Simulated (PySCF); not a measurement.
# C3H9NOSSi (SMILES CS[SiH2]NC(C)=O): what the fields show

```yaml
atoms:
  - { symbol: C, position_ang: [3.4997, -0.5568, -0.5917] }
  - { symbol: S, position_ang: [1.8567, -1.2934, -0.8159] }
  - { symbol: Si, position_ang: [0.7040, 0.2990, 0.0392] }
  - { symbol: N, position_ang: [-0.9127, -0.3220, -0.1477] }
  - { symbol: C, position_ang: [-1.8239, 0.5421, 0.3414] }
  - { symbol: C, position_ang: [-3.2723, 0.1516, 0.2548] }
  - { symbol: O, position_ang: [-1.4140, 1.5816, 0.8215] }
  - { symbol: H, position_ang: [4.2255, -1.2661, -0.9736] }
  - { symbol: H, position_ang: [3.5584, 0.3726, -1.1483] }
  - { symbol: H, position_ang: [3.6749, -0.3772, 0.4638] }
  - { symbol: H, position_ang: [0.9004, 1.5014, -0.7584] }
  - { symbol: H, position_ang: [1.0605, 0.4213, 1.4455] }
  - { symbol: H, position_ang: [-1.1888, -1.1993, -0.5581] }
  - { symbol: H, position_ang: [-3.4306, -0.7893, 0.7783] }
  - { symbol: H, position_ang: [-3.8896, 0.9251, 0.7024] }
  - { symbol: H, position_ang: [-3.5558, 0.0182, -0.7876] }
```

Geometry: GFN2-xTB.

All numbers below come from PBE0/def2-SVPD, SCF density, gas phase in PySCF 2.14.0.

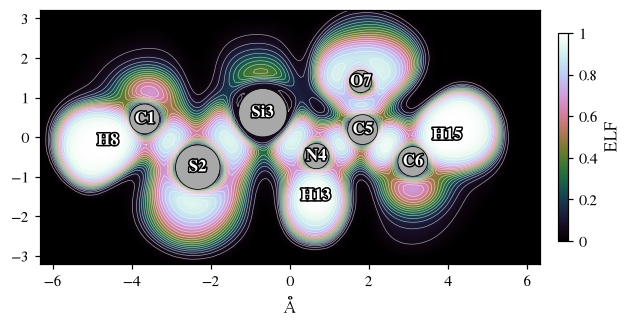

Figure 1. Electron localisation function on the plane of atoms N4, C5 and C6. Grey discs cover the atomic cores.

Question: What do the fields say about this system?

Answer:
- Atoms in the plane: C, S, Si, N, O and H.
- C–O (1.22 Å): the ELF peaks at about 0.85 between the atoms: a short, multiple covalent bond.
- C–N (1.35 Å): the ELF peaks at about 0.90 between the atoms; localised, covalent bonding.
- C–C (1.50 Å): the ELF peaks at about 0.95 between the atoms, as expected for a shared electron pair.
- Si–N (1.74 Å): the ELF peaks at about 0.95 between the atoms: a shared but strongly polarised pair.
- C–S (1.81 Å): the ELF peaks at about 0.90 between the atoms: localised, covalent bonding.
- The ELF also peaks beside S2 and O7, away from the bonds: lone-pair regions.

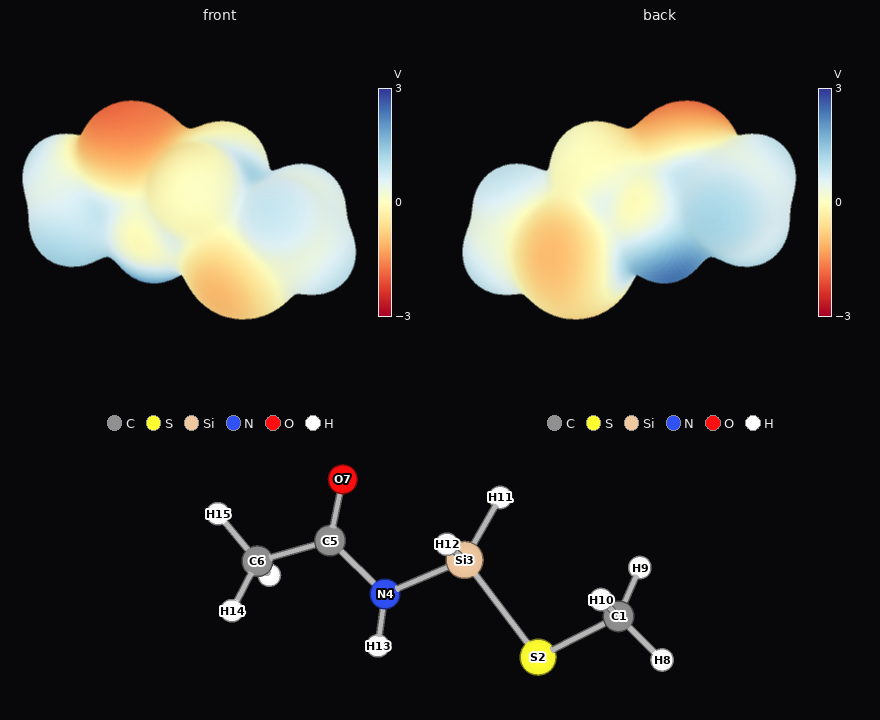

Figure 2. The electrostatic potential painted on the density surface at 0.002 e/bohr³, seen from the front and from behind; the colour scale runs from red (negative) to blue (positive). The bare structure is drawn below in the same view.

Question: Where is the surface potential most negative and most positive?

Answer: The most negative region (about −1.8 V) lies over O7, the most positive (about +2.3 V) over H13. O7 is a likely acceptor of a hydrogen bond.

Question: How polar is the molecule by this calculation?

Answer: Its dipole moment is 1.95 D.

Time and hardware: the TDDFT PBE0/def2-SVPD run behind this (16 atoms in its input) needed 52 s on one thread of Arm Neoverse V2, with a peak memory of 0.91 GiB. The host was shared with other jobs, which can slow a run.
